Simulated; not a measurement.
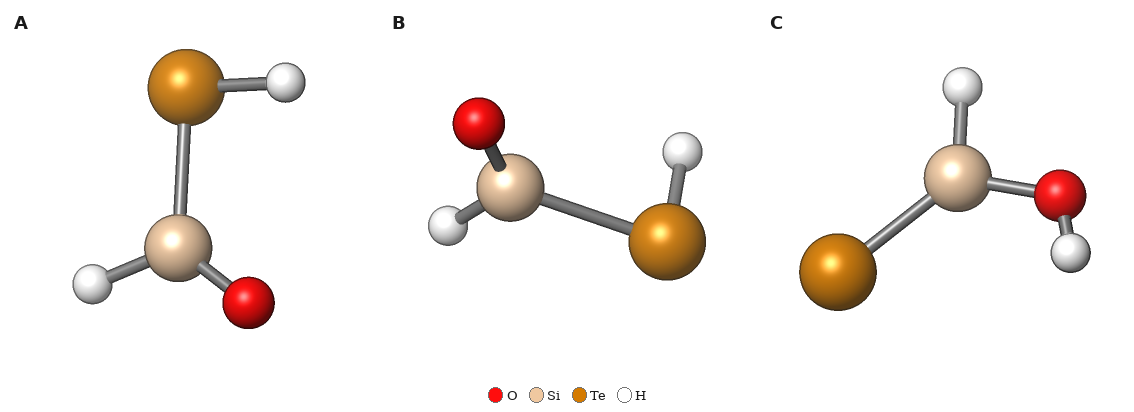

3 stationary structures of one formula. Geometries: PBE0-D4/def2-TZVP. Electronic energies: RHF-CCSD(T) (frozen core)/def2-TZVPP, without zero-point energy. No frequency run is at hand to confirm each as a minimum.

Which is lowest in energy, and by how much?

C is lowest (Cs); A lies 1.121 eV above it (Cs), B lies 1.403 eV above it (C1).

Time and hardware: 3 timed runs behind this (CCSD(T)/def2-TZVPP; inputs of 5 atoms) took 42 to 44 s of wall time each, on 2 threads of Arm Neoverse V1. The hosts were shared, and the program was a development build.
